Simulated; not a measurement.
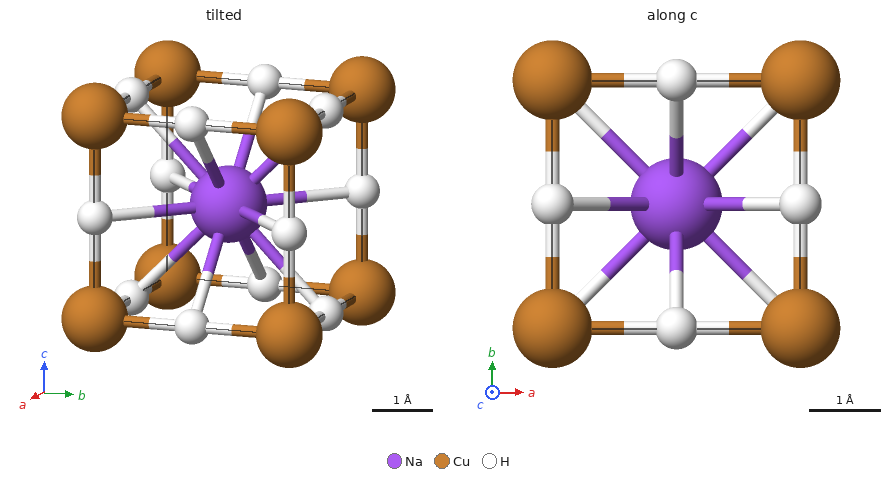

Ball-and-stick representation of a periodic structure, projected slightly off an axis and along the c axis. One conventional unit cell is framed, with atoms on its boundary repeated.

NaCuH$_{3}$, cubic perovskite, space group Pm-3m (No. 221), a = 3.504 Å, b = 3.504 Å, c = 3.504 Å, α = 90.00°, β = 90.00°, γ = 90.00°. The model was built from a structure type filled with these elements by a generator (whether the compound takes this form wasn't checked). Earlier steps of the study may have refined or changed the cell and positions. The program was used for an electronic-structure calculation on it.

This one geometry was computed with an electronic-structure code (DFT, plane waves, PAW) at three levels of theory: r2SCAN, PBE and LDA.

> Which level gives the highest pressure at this volume, and what does that say about its equilibrium volume?

Highest: PBE (0.0 GPa), which points to the largest equilibrium volume. Lowest, with the smallest volume: LDA (-5.5 GPa). Levels within 0.5 GPa of each other can't be told apart.

> How does the band gap change with the level of theory?

All levels give a metal.

> Collect the results in a table.

| level | cutoff (eV) | k-mesh of the run's cell | gap (eV) | pressure (GPa) |
| --- | --- | --- | --- | --- |
| r2SCAN | 500 | 10×10×10 | metal | -2.5 |
| PBE | 420 | 10×10×10 | metal | 0.0 |
| LDA | 420 | 10×10×10 | metal | -5.5 |

Gaps are taken on the k-mesh, the band path or extra points of each run.

Wall-clock times with 5 atoms in the input: LDA single point, 39 s; PBE single point, 40 s; r2SCAN single point, 48 s. They ran on one thread of Arm Neoverse V2. Launch command: `dft run input.yaml --threads 1 --pin off --max-ram 2048MiB --backend cpu --events-out ev --progress --plain --runs-dir out`. This isn't a like-for-like benchmark. The hosts were shared, so the times are rough. The program was a development build.
